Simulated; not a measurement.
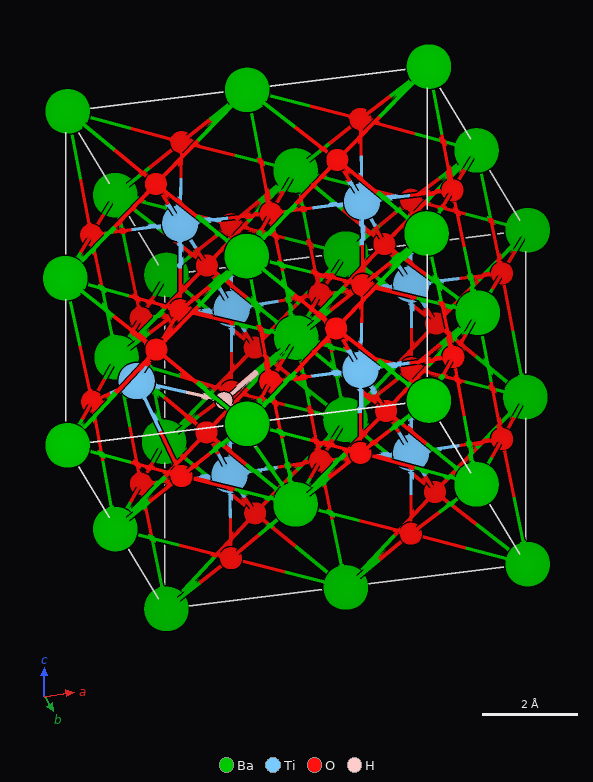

*The input geometry (ball-and-stick view of the cell of the calculation, seen at an oblique angle).*

**Run report: Ba8Ti8O24H (charge +1), geometry relaxation (part 1 of 2)**

System: Ba8Ti8O24H (defect cell, 41 atoms in the cell, total charge +1).
Method: DFT, PBEsol, PAW, plane waves.

**Log**
```
Pseudopotentials: kind: paw
Functional definition: PBEsol
  exchange = pbesol_x
  correlation = pbesol_c
Crystal: 41 atoms, lattice volume = 500.646 Å³
Basis set: ecut = 420 eV, 9795 PW (Γ), exchange–correlation on 108×108×108 points (8 copies of the dense FFT grid, shifted against one another)
Bands: 201, of which v1, the nominal top of the filled ones, is band 160 counted from 1 (159 counted from 0)
Symmetry: 1 space group operations
k-points: 1
Non-local potential: Ba, projectors of the file, l = 0: 3, l = 1: 2, l = 2: 2, l = 3: 2
Non-local potential: Ti, projectors of the file, l = 0: 3, l = 1: 2, l = 2: 3, l = 3: 1
Non-local potential: O, projectors of the file, l = 0: 2, l = 1: 2, l = 2: 1
Non-local potential: H, projectors of the file, l = 0: 2, l = 1: 1
PAW form: soft (Blöchl's): semilocal exchange-correlation on the pseudo side does not see the compensation charge
PAW frozen core: Ba, regenerated for the run's functional, and the local potential with it (the file was generated under x = pbe(κ = 0.804, μ = 0.2195149727645171), c = pbe(β = 0.06672455060314922))
PAW frozen core: Ti, regenerated for the run's functional, and the local potential with it (the file was generated under x = pbe(κ = 0.804, μ = 0.2195149727645171), c = pbe(β = 0.06672455060314922))
PAW frozen core: O, regenerated for the run's functional, and the local potential with it (the file was generated under x = pbe(κ = 0.804, μ = 0.2195149727645171), c = pbe(β = 0.06672455060314922))
PAW one-centre angular grid: Ba, 194 points (default); XC on 64 Gauss nodes
PAW one-centre angular grid: Ti, 590 points (default); XC on 64 Gauss nodes
PAW one-centre angular grid: O, 110 points (default); XC on 64 Gauss nodes
PAW one-centre angular grid: H, 110 points (default); XC on 64 Gauss nodes
Initial density: superposition of atomic densities (neutral atoms scaled as one to the charged cell's electrons: chi_scale 0, normalization atom), corrected by the library's trained network
Initial wavefunctions: pseudopotential atomic-orbital guess
Functional: x = pbesol(κ = 0.804, μ = 0.12345679012345678), c = pbesol(β = 0.046)
SCF iter   1: F=—  HF=-80234.291840 eV  |F-HF|=—  |Δ(HF+E_count)|=         —  Δρ=1.87e-2  dr2=2.30e0  ethr=1.77e-3  ⟨swp⟩=6.0  Hψ=862  notcnv=0  defer=3
preconditioner: auto → Resta (q_TF=auto, 2.532 Å⁻¹)  ε∞=5.9  [insulator: Δε(μ)=2.011 eV  Ē_g=11.954 eV  σ=0.010 eV  W_gap=1.00  n_scr=146 (ndim 8)  ℏωp=26.6 eV  f_vac=0.000  D(μ)=0.00/eV (n_scr^D=0)  ε∞_Penn≈5.9]
SCF iter   2: F=—  HF=-80233.960341 eV  |F-HF|=—  |Δ(HF+E_count)|=   3.31e-1  Δρ=7.61e-3  dr2=5.36e-1  ethr=7.20e-4  ⟨swp⟩=2.0  Hψ=311  notcnv=0  defer=34
SCF iter   3: F=—  HF=-80233.865503 eV  |F-HF|=—  |Δ(HF+E_count)|=   9.48e-2  Δρ=1.84e-3  dr2=3.82e-2  ethr=1.67e-4  ⟨swp⟩=3.0  Hψ=277  notcnv=0  defer=34
SCF iter   4: F=—  HF=-80233.858151 eV  |F-HF|=—  |Δ(HF+E_count)|=   7.35e-3  Δρ=4.06e-4  dr2=1.09e-3  ethr=1.19e-5  ⟨swp⟩=4.0  Hψ=342  notcnv=0  defer=34
SCF iter   5: F=—  HF=-80233.857417 eV  |F-HF|=—  |Δ(HF+E_count)|=   7.34e-4  Δρ=1.24e-4  dr2=7.07e-5  ethr=3.40e-7  ⟨swp⟩=2.0  Hψ=390  notcnv=0  defer=34
SCF iter   6: F=-80233.857401 eV  HF=-80233.857405 eV  |F-HF|=3.08e-6  |Δ(HF+E_count)|=   1.27e-5  Δρ=3.37e-5  dr2=5.72e-6  ethr=7.03e-9  ⟨swp⟩=13.0  Hψ=1244  notcnv=0
SCF 1 converged in 6 iterations: F = -80233.857401 eV  dr2 = 5.72e-6
  greatest PAW one-centre occupation: 1.002 electrons in one spin orbital (limit 2), on the Ti atom at site 8 (counted from 0), in its partial waves of l = 1
relax step   1: F+E_penalty+E_count = -80233.85740147 eV  Δ(F+E_penalty+E_count) = +0.000e0 eV  max|allowed force component| = 2.482e1 eV/Å  Δτ_max = 0.0000 Å  (6 SCF iters, dr2 threshold 2.25e-5 eV, accepted)
Initial density: handed on by an earlier stage of this run
Initial wavefunctions: those handed on with the density
iter 1 solved again at ethr=1.01e-3 eV; its pass at ethr=3.10e-3 eV (dr2=3.23e0 eV) is discarded
SCF iter   1: F=—  HF=-80242.901899 eV  |F-HF|=—  |Δ(HF+E_count)|=         —  Δρ=1.96e-2  dr2=3.25e0  ethr=1.01e-3  ⟨swp⟩=1.0  Hψ=783  notcnv=0  defer=16
preconditioner: auto → Resta (q_TF=auto, 2.532 Å⁻¹)  ε∞=5.8  [insulator: Δε(μ)=2.434 eV  Ē_g=12.136 eV  σ=0.010 eV  W_gap=1.00  n_scr=146 (ndim 8)  ℏωp=26.6 eV  f_vac=0.000  D(μ)=0.00/eV (n_scr^D=0)  ε∞_Penn≈5.8]
SCF iter   2: F=—  HF=-80242.351131 eV  |F-HF|=—  |Δ(HF+E_count)|=   5.51e-1  Δρ=9.27e-3  dr2=9.44e-1  ethr=1.01e-3  ⟨swp⟩=2.0  Hψ=302  notcnv=0  defer=16
SCF iter   3: F=—  HF=-80242.132543 eV  |F-HF|=—  |Δ(HF+E_count)|=   2.19e-1  Δρ=1.40e-3  dr2=2.41e-2  ethr=2.95e-4  ⟨swp⟩=4.0  Hψ=400  notcnv=0  defer=34
SCF iter   4: F=—  HF=-80242.126463 eV  |F-HF|=—  |Δ(HF+E_count)|=   6.08e-3  Δρ=5.66e-4  dr2=2.03e-3  ethr=7.55e-6  ⟨swp⟩=3.0  Hψ=368  notcnv=0  defer=34
SCF iter   5: F=—  HF=-80242.125997 eV  |F-HF|=—  |Δ(HF+E_count)|=   4.67e-4  Δρ=1.28e-4  dr2=1.38e-4  ethr=6.36e-7  ⟨swp⟩=2.0  Hψ=334  notcnv=0  defer=34
SCF iter   6: F=-80242.125981 eV  HF=-80242.125986 eV  |F-HF|=4.97e-6  |Δ(HF+E_count)|=   1.09e-5  Δρ=5.24e-5  dr2=9.93e-6  ethr=3.13e-8  ⟨swp⟩=13.0  Hψ=1050  notcnv=0
SCF 2 converged in 6 iterations: F = -80242.125981 eV  dr2 = 9.93e-6
  greatest PAW one-centre occupation: 0.999 electrons in one spin orbital (limit 2), on the Ti atom at site 14 (counted from 0), in its partial waves of l = 0
relax step   2: F+E_penalty+E_count = -80242.12598070 eV  Δ(F+E_penalty+E_count) = -8.269e0 eV  max|allowed force component| = 9.590e0 eV/Å  Δτ_max = 0.1939 Å  (6 SCF iters, dr2 threshold 1.00e-4 eV, accepted)
iter 1 solved again at ethr=1.22e-4 eV; its pass at ethr=3.10e-3 eV (dr2=3.91e-1 eV) is discarded
SCF iter   1: F=—  HF=-80244.845827 eV  |F-HF|=—  |Δ(HF+E_count)|=         —  Δρ=1.02e-2  dr2=3.93e-1  ethr=1.22e-4  ⟨swp⟩=1.0  Hψ=682  notcnv=0  defer=35
preconditioner: auto → Resta (q_TF=auto, 2.532 Å⁻¹)  ε∞=5.9  [insulator: Δε(μ)=2.563 eV  Ē_g=12.046 eV  σ=0.010 eV  W_gap=1.00  n_scr=146 (ndim 8)  ℏωp=26.6 eV  f_vac=0.000  D(μ)=0.00/eV (n_scr^D=0)  ε∞_Penn≈5.9]
SCF iter   2: F=—  HF=-80244.763874 eV  |F-HF|=—  |Δ(HF+E_count)|=   8.20e-2  Δρ=4.63e-3  dr2=8.87e-2  ethr=1.22e-4  ⟨swp⟩=2.0  Hψ=325  notcnv=0  defer=35
relax step   3: F+E_penalty+E_count = -80244.74128754 eV  Δ(F+E_penalty+E_count) = -2.615e0 eV  max|allowed force component| = 4.638e0 eV/Å  Δτ_max = 0.1907 Å  (6 SCF iters, dr2 threshold 1.00e-4 eV, accepted)
preconditioner: auto → Resta (q_TF=auto, 2.532 Å⁻¹)  ε∞=5.9  [insulator: Δε(μ)=2.554 eV  Ē_g=12.051 eV  σ=0.010 eV  W_gap=1.00  n_scr=146 (ndim 8)  ℏωp=26.6 eV  f_vac=0.000  D(μ)=0.00/eV (n_scr^D=0)  ε∞_Penn≈5.9]
relax step   4: F+E_penalty+E_count = -80246.16917741 eV  Δ(F+E_penalty+E_count) = -1.428e0 eV  max|allowed force component| = 2.616e0 eV/Å  Δτ_max = 0.2000 Å  (6 SCF iters, dr2 threshold 1.00e-4 eV, accepted)
preconditioner: auto → Resta (q_TF=auto, 2.532 Å⁻¹)  ε∞=5.9  [insulator: Δε(μ)=2.512 eV  Ē_g=12.045 eV  σ=0.010 eV  W_gap=1.00  n_scr=146 (ndim 8)  ℏωp=26.6 eV  f_vac=0.000  D(μ)=0.00/eV (n_scr^D=0)  ε∞_Penn≈5.9]
relax step   5: F+E_penalty+E_count = -80246.89768582 eV  Δ(F+E_penalty+E_count) = -7.285e-1 eV  max|allowed force component| = 4.395e-1 eV/Å  Δτ_max = 0.2000 Å  (6 SCF iters, dr2 threshold 1.00e-4 eV, accepted)
preconditioner: auto → Resta (q_TF=auto, 2.532 Å⁻¹)  ε∞=5.9  [insulator: Δε(μ)=2.570 eV  Ē_g=12.051 eV  σ=0.010 eV  W_gap=1.00  n_scr=146 (ndim 8)  ℏωp=26.6 eV  f_vac=0.000  D(μ)=0.00/eV (n_scr^D=0)  ε∞_Penn≈5.9]
relax step   6: F+E_penalty+E_count = -80246.96319536 eV  Δ(F+E_penalty+E_count) = -6.551e-2 eV  max|allowed force component| = 8.616e-1 eV/Å  Δτ_max = 0.2000 Å  (6 SCF iters, dr2 threshold 1.21e-5 eV, accepted)
preconditioner: auto → Resta (q_TF=auto, 2.532 Å⁻¹)  ε∞=5.8  [insulator: Δε(μ)=2.562 eV  Ē_g=12.070 eV  σ=0.010 eV  W_gap=1.00  n_scr=146 (ndim 8)  ℏωp=26.6 eV  f_vac=0.000  D(μ)=0.00/eV (n_scr^D=0)  ε∞_Penn≈5.8]
relax step   7: F+E_penalty+E_count = -80247.09920762 eV  Δ(F+E_penalty+E_count) = -1.360e-1 eV  max|allowed force component| = 7.563e-1 eV/Å  Δτ_max = 0.1224 Å  (6 SCF iters, dr2 threshold 4.64e-5 eV, accepted)
preconditioner: auto → Resta (q_TF=auto, 2.532 Å⁻¹)  ε∞=5.8  [insulator: Δε(μ)=2.591 eV  Ē_g=12.124 eV  σ=0.010 eV  W_gap=1.00  n_scr=146 (ndim 8)  ℏωp=26.6 eV  f_vac=0.000  D(μ)=0.00/eV (n_scr^D=0)  ε∞_Penn≈5.8]
relax step   8: F+E_penalty+E_count = -80246.98534212 eV  Δ(F+E_penalty+E_count) = +1.139e-1 eV  max|allowed force component| = 4.534e0 eV/Å  Δτ_max = 0.1991 Å  (6 SCF iters, dr2 threshold 1.00e-4 eV, rejected (line search))
preconditioner: auto → Resta (q_TF=auto, 2.532 Å⁻¹)  ε∞=5.8  [insulator: Δε(μ)=2.614 eV  Ē_g=12.116 eV  σ=0.010 eV  W_gap=1.00  n_scr=146 (ndim 8)  ℏωp=26.6 eV  f_vac=0.000  D(μ)=0.00/eV (n_scr^D=0)  ε∞_Penn≈5.8]
relax step   9: F+E_penalty+E_count = -80247.20031378 eV  Δ(F+E_penalty+E_count) = -1.011e-1 eV  max|allowed force component| = 4.064e-1 eV/Å  Δτ_max = 0.0995 Å  (7 SCF iters, accepted)
preconditioner: auto → Resta (q_TF=auto, 2.532 Å⁻¹)  ε∞=5.8  [insulator: Δε(μ)=2.669 eV  Ē_g=12.143 eV  σ=0.010 eV  W_gap=1.00  n_scr=146 (ndim 8)  ℏωp=26.6 eV  f_vac=0.000  D(μ)=0.00/eV (n_scr^D=0)  ε∞_Penn≈5.8]
relax step  10: F+E_penalty+E_count = -80247.26227172 eV  Δ(F+E_penalty+E_count) = -6.196e-2 eV  max|allowed force component| = 2.369e-1 eV/Å  Δτ_max = 0.1000 Å  (6 SCF iters, dr2 threshold 4.77e-5 eV, accepted)
preconditioner: auto → Resta (q_TF=auto, 2.532 Å⁻¹)  ε∞=5.7  [insulator: Δε(μ)=2.821 eV  Ē_g=12.202 eV  σ=0.010 eV  W_gap=1.00  n_scr=146 (ndim 8)  ℏωp=26.6 eV  f_vac=0.000  D(μ)=0.00/eV (n_scr^D=0)  ε∞_Penn≈5.7]
relax step  11: F+E_penalty+E_count = -80247.32077908 eV  Δ(F+E_penalty+E_count) = -5.851e-2 eV  max|allowed force component| = 7.226e-2 eV/Å  Δτ_max = 0.1029 Å  (6 SCF iters, dr2 threshold 1.62e-5 eV, accepted)
preconditioner: auto → Resta (q_TF=auto, 2.532 Å⁻¹)  ε∞=5.7  [insulator: Δε(μ)=2.836 eV  Ē_g=12.228 eV  σ=0.010 eV  W_gap=1.00  n_scr=146 (ndim 8)  ℏωp=26.6 eV  f_vac=0.000  D(μ)=0.00/eV (n_scr^D=0)  ε∞_Penn≈5.7]
SCF 12 converged in 6 iterations: F = -80247.324967 eV  dr2 = 2.80e-8
  greatest PAW one-centre occupation: 0.999 electrons in one spin orbital (limit 2), on the Ti atom at site 15 (counted from 0), in its partial waves of l = 0
relax step  12: F+E_penalty+E_count = -80247.32496722 eV  Δ(F+E_penalty+E_count) = -4.188e-3 eV  max|allowed force component| = 4.598e-2 eV/Å  Δτ_max = 0.0261 Å  (6 SCF iters, accepted)
SCF iter   1: F=—  HF=-80247.324407 eV  |F-HF|=—  |Δ(HF+E_count)|=         —  Δρ=5.11e-4  dr2=1.18e-3  ethr=3.83e-6  ⟨swp⟩=3.0  Hψ=463  notcnv=0  defer=35
preconditioner: auto → Resta (q_TF=auto, 2.532 Å⁻¹)  ε∞=5.7  [insulator: Δε(μ)=2.849 eV  Ē_g=12.228 eV  σ=0.010 eV  W_gap=1.00  n_scr=146 (ndim 8)  ℏωp=26.6 eV  f_vac=0.000  D(μ)=0.00/eV (n_scr^D=0)  ε∞_Penn≈5.7]
SCF iter   2: F=—  HF=-80247.324202 eV  |F-HF|=—  |Δ(HF+E_count)|=   2.05e-4  Δρ=2.69e-4  dr2=3.63e-4  ethr=3.68e-7  ⟨swp⟩=2.0  Hψ=233  notcnv=0  defer=35
SCF iter   3: F=—  HF=-80247.324136 eV  |F-HF|=—  |Δ(HF+E_count)|=   6.59e-5  Δρ=3.67e-5  dr2=7.99e-6  ethr=1.13e-7  ⟨swp⟩=2.0  Hψ=286  notcnv=0  defer=35
SCF iter   4: F=—  HF=-80247.325352 eV  |F-HF|=—  |Δ(HF+E_count)|=   1.22e-3  Δρ=1.64e-5  dr2=1.05e-6  ethr=2.50e-9  ⟨swp⟩=3.0  Hψ=328  notcnv=0  defer=35
iter 5 did not close the SCF: its close was put off for the readings that it lacked (scf_convergence_deferred on its scf_iter line)
SCF iter   5: F=-80247.325352 eV  HF=-80247.325352 eV  |F-HF|=2.92e-8  |Δ(HF+E_count)|=  4.51e-10  Δρ=3.58e-6  dr2=6.71e-8  ethr=3.27e-10  ⟨swp⟩=2.0  Hψ=326  notcnv=0  defer=35
SCF iter   6: F=-80247.325352 eV  HF=-80247.325352 eV  |F-HF|=2.68e-9  |Δ(HF+E_count)|=   4.42e-9  Δρ=1.24e-6  dr2=6.12e-9  ethr=2.10e-11  ⟨swp⟩=10.0  Hψ=975  notcnv=0
SCF 13 converged in 6 iterations: F = -80247.325352 eV  dr2 = 6.12e-9
  greatest PAW one-centre occupation: 0.999 electrons in one spin orbital (limit 2), on the Ti atom at site 12 (counted from 0), in its partial waves of l = 0
relax step  13: F+E_penalty+E_count = -80247.32535206 eV  Δ(F+E_penalty+E_count) = -3.848e-4 eV  max|allowed force component| = 3.417e-2 eV/Å  Δτ_max = 0.0079 Å  (6 SCF iters, accepted)
SCF iter   1: F=—  HF=-80247.324382 eV  |F-HF|=—  |Δ(HF+E_count)|=         —  Δρ=4.46e-4  dr2=4.85e-4  ethr=2.38e-6  ⟨swp⟩=3.0  Hψ=383  notcnv=0  defer=35
preconditioner: auto → Resta (q_TF=auto, 2.532 Å⁻¹)  ε∞=5.7  [insulator: Δε(μ)=2.844 eV  Ē_g=12.228 eV  σ=0.010 eV  W_gap=1.00  n_scr=146 (ndim 8)  ℏωp=26.6 eV  f_vac=0.000  D(μ)=0.00/eV (n_scr^D=0)  ε∞_Penn≈5.7]
SCF iter   2: F=—  HF=-80247.324334 eV  |F-HF|=—  |Δ(HF+E_count)|=   4.84e-5  Δρ=2.35e-4  dr2=1.47e-4  ethr=1.51e-7  ⟨swp⟩=2.0  Hψ=268  notcnv=0  defer=35
SCF iter   3: F=—  HF=-80247.324308 eV  |F-HF|=—  |Δ(HF+E_count)|=   2.65e-5  Δρ=2.04e-5  dr2=2.19e-6  ethr=4.59e-8  ⟨swp⟩=2.0  Hψ=284  notcnv=0  defer=35
SCF iter   4: F=—  HF=-80247.325502 eV  |F-HF|=—  |Δ(HF+E_count)|=   1.19e-3  Δρ=1.25e-5  dr2=4.23e-7  ethr=6.85e-10  ⟨swp⟩=3.0  Hψ=328  notcnv=0  defer=35
iter 5 did not close the SCF: its close was put off for the readings that it lacked (scf_convergence_deferred on its scf_iter line)
SCF iter   5: F=-80247.325502 eV  HF=-80247.325502 eV  |F-HF|=1.89e-8  |Δ(HF+E_count)|=   3.37e-8  Δρ=2.80e-6  dr2=3.18e-8  ethr=1.32e-10  ⟨swp⟩=3.0  Hψ=327  notcnv=0  defer=35
SCF iter   6: F=-80247.325502 eV  HF=-80247.325502 eV  |F-HF|=1.86e-9  |Δ(HF+E_count)|=   4.89e-9  Δρ=1.06e-6  dr2=3.59e-9  ethr=9.94e-12  ⟨swp⟩=9.0  Hψ=881  notcnv=0
SCF 14 converged in 6 iterations: F = -80247.325502 eV  dr2 = 3.59e-9
relax step  14: F+E_penalty+E_count = -80247.32550196 eV  Δ(F+E_penalty+E_count) = -1.499e-4 eV  max|allowed force component| = 1.472e-2 eV/Å  Δτ_max = 0.0110 Å  (6 SCF iters, accepted)
```

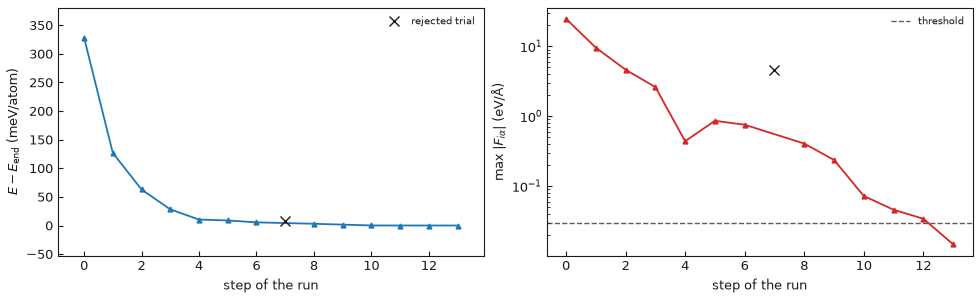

*Progress of the relaxation, step by step (the first geometry is step 0 here and step 1 in the log).*

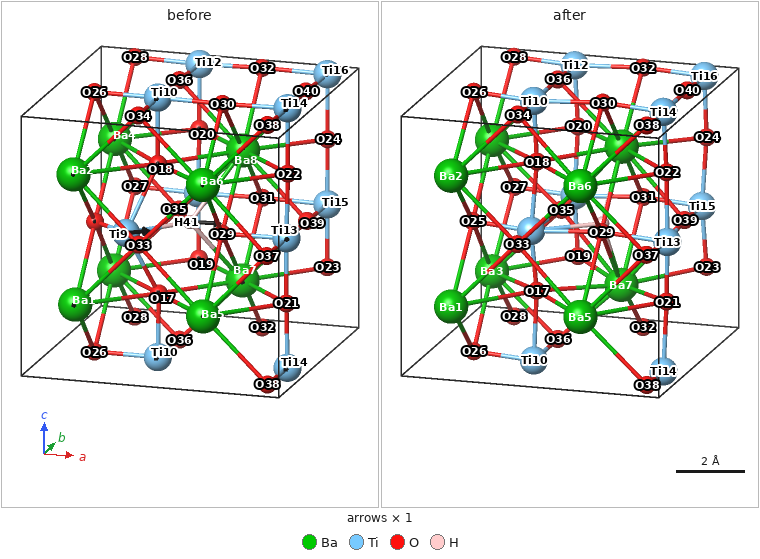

*Before (left) and after (right) the relaxation, at one scale (ball-and-stick view of the cell of the calculation (origin shifted), seen slightly off an axis). The black arrows give the displacements, at true length.*

After 13 geometry steps the energy has fallen by 328 meV per atom. The largest force component goes from 25 to 0.015 eV/Å. The line search rejected the trial step at point 7 (counted from 0) and went back. The largest move is that of H41, 0.95 Å. By element the largest moves are H 0.95 Å, Ti 0.85 Å, Ba 0.15 Å, O 0.11 Å. The lattice vectors keep their values. Among the contacts that change: Ti9–O35 2.875 → 2.114 Å, Ti9–O29 2.831 → 2.130 Å, Ti9–O25 1.409 → 1.859 Å, O29–H41 1.410 → 0.985 Å. New bonds form: O29–H41 (1.41 → 0.99 Å), Ti9–O29 (2.83 → 2.13 Å), Ti9–O35 (2.87 → 2.11 Å). Among the angles that change: O25–Ti9–O33 154.3° → 99.0°, O17–Ti9–O18 122.7° → 169.3°, O25–Ti9–H41 103.0° → 144.3°. (Atoms are counted from 1 in the order of the input.)

The PBEsol relaxation behind this (41 atoms in its input) took 45 s of wall time on 8 threads of Intel Xeon Platinum 8259CL. Launch command: `dft run in.yaml --threads 8 --pin off --max-ram 13300MiB --runs-dir r --events-out ev --progress --plain`. The host was shared, and the program was a development build.
